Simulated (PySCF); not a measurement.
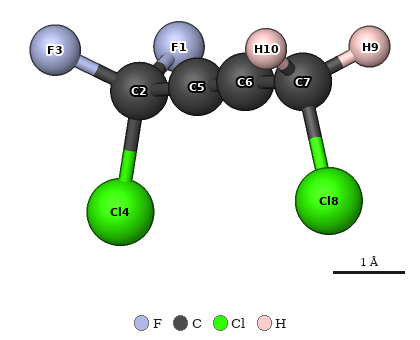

*The structure (ball-and-stick view, seen at a tilt; atoms are numbered from 1 in the order of the input).*

Bond lengths as drawn: C–C 1.20 to 1.45 Å, C–Cl 1.80 Å, C–F 1.35 Å and C–H 1.09 Å.

C$_{4}$H$_{2}$Cl$_{2}$F$_{2}$: excited-state calculation

System: C$_{4}$H$_{2}$Cl$_{2}$F$_{2}$.
Method: TDA HF/aug-pcSseg-1, vertical, gas phase, core orbitals frozen in the response (PySCF 2.14.0).

Some settings of this run were made unusual or wrong on purpose. The geometry comes from this level: GFN2-xTB.

### The input
```
{"job": {"kind": "uv", "xc": "HF", "basis": "aug-pcSseg-1", "nstates": 6, "ntriplets": 0, "tda": true, "grid": 0, "scf": {"max_cycle": 80}}, "charge": 0, "multiplicity": 1}
F     -2.389930     1.287411    -0.736037
C     -1.995419     0.295858     0.083464
F     -2.538173     0.569632     1.284066
Cl    -2.700156    -1.250917    -0.517261
C     -0.555921     0.176608     0.145544
C      0.641094     0.095287     0.202638
C      2.064460    -0.079746     0.244373
Cl     2.483925    -1.742349    -0.310097
H      2.560944     0.623801    -0.425102
H      2.438059     0.029068     1.263412
```

The first line tells a small driver script what to run in PySCF; the rest is the geometry in Å.

Run as:
```bash
OMP_NUM_THREADS=1 python <driver script> task.json out
```

### The program's output
```
final grid: 11008 points
cycle   1  E = -1270.0910594043  dE =  1.781e+00  |g| = 9.905e-01  |ddm| = 6.074e+00
cycle   2  E = -1270.2583353898  dE = -1.673e-01  |g| = 6.547e-01  |ddm| = 4.558e+00
cycle   3  E = -1270.3380324683  dE = -7.970e-02  |g| = 8.720e-02  |ddm| = 2.347e+00
cycle   4  E = -1270.3403721299  dE = -2.340e-03  |g| = 4.712e-02  |ddm| = 4.152e-01
cycle   5  E = -1270.3410109619  dE = -6.388e-04  |g| = 1.192e-02  |ddm| = 1.542e-01
cycle   6  E = -1270.3410636776  dE = -5.272e-05  |g| = 3.725e-03  |ddm| = 5.315e-02
cycle   7  E = -1270.3410713309  dE = -7.653e-06  |g| = 1.290e-03  |ddm| = 3.184e-02
cycle   8  E = -1270.3410722583  dE = -9.274e-07  |g| = 3.834e-04  |ddm| = 8.898e-03
cycle   9  E = -1270.3410723765  dE = -1.182e-07  |g| = 1.202e-04  |ddm| = 3.682e-03
cycle  10  E = -1270.3410723946  dE = -1.807e-08  |g| = 5.660e-05  |ddm| = 7.908e-04
cycle  11  E = -1270.3410723996  dE = -5.056e-09  |g| = 2.874e-05  |ddm| = 3.471e-04
cycle  12  E = -1270.3410724011  dE = -1.450e-09  |g| = 1.275e-05  |ddm| = 2.198e-04
cycle  13  E = -1270.3410724013  dE = -2.501e-10  |g| = 4.568e-06  |ddm| = 1.159e-04
converged SCF energy = -1270.3410724013

Static polarisability (au): isotropic 74.717, principal 55.553 71.743 96.856

Singlet excitations
state   eV       nm        f      main configurations
  1   6.1271    202.4   0.00003   H-1->L+8 0.27, H-1->L+4 0.12, H-1->L+12 0.12
  2   6.4804    191.3   0.02447   H->L+8 0.20, H-1->L+10 0.13, H->L+4 0.10
  3   6.5744    188.6   0.00011   H->L+10 0.28, H->L+13 0.14, H->L+17 0.10
  4   7.7755    159.5   0.00024   H-2->L+8 0.21, H-2->L+3 0.20, H-2->L+4 0.10
  5   7.8647    157.6   0.00724   H-3->L+8 0.22, H-3->L+3 0.19, H-3->L+4 0.10
  6   8.0907    153.2   0.02009   H-5->L+8 0.13, H-5->L+22 0.13, H-5->L+4 0.12
```

### Outcome

- outcome: converged
- total energy: −1270.341072 hartree
- HOMO: −11.59 eV
- LUMO: 0.68 eV
- dipole moment: 2.71 D
- mean polarisability: 74.72 a.u.
- lowest excitation: 6.13 eV
- hardware: 1 CPU thread, shared host
- wall time: 14 s
- peak memory: 0.95 GiB

### Diagnosis

Some settings of this run were drawn to be unusual or wrong; see grid = 0. It converged; results that depend on the unusual settings are not reference values.

Hardware: one thread of Intel Xeon Platinum 8488C. The machine was shared with other jobs.
